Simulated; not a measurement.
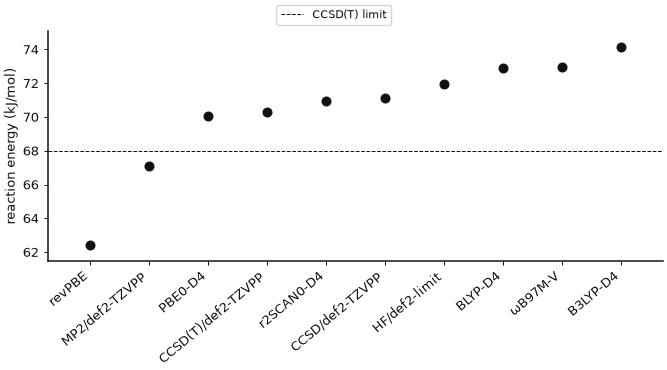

Electronic reaction energy of CH₅BClN (CNBCl) + HBr (Br) → BHBrCl (ClBBr) + CH₅N (CN) (SMILES in brackets) at several levels (functionals in def2-TZVPP unless a basis is named), isolated molecules at PBE0-D4 triple-zeta geometries, minima by their frequencies, no zero-point or thermal terms. The line is frozen-core CCSD(T) at the basis limit (MP2 extrapolated from triple and quadruple zeta, plus CCSD(T) less MP2 in a smaller set). No dispersion term is added to revPBE. The distance of MP2/def2-TZVPP, CCSD(T)/def2-TZVPP and CCSD/def2-TZVPP to the limit includes basis error.

Q: What do zero-point energy and temperature add?

A: Zero-point change 6.9 kJ/mol; at 298.15 K and 1 bar the CCSD(T) limit plus thermal terms gives an enthalpy of reaction of 73.6 and a free energy of 66.2 kJ/mol (harmonic PBE0-D4 modes, ideal gas).

Q: What range do the values span, the line included?

A: From 62.4 kJ/mol (revPBE) to 74.2 kJ/mol (B3LYP-D4).

Known limits of this run: no scalar relativity up to krypton; outer-core shells are correlated without core-valence functions, which makes the correlated values less sure; one conformer of each flexible molecule.
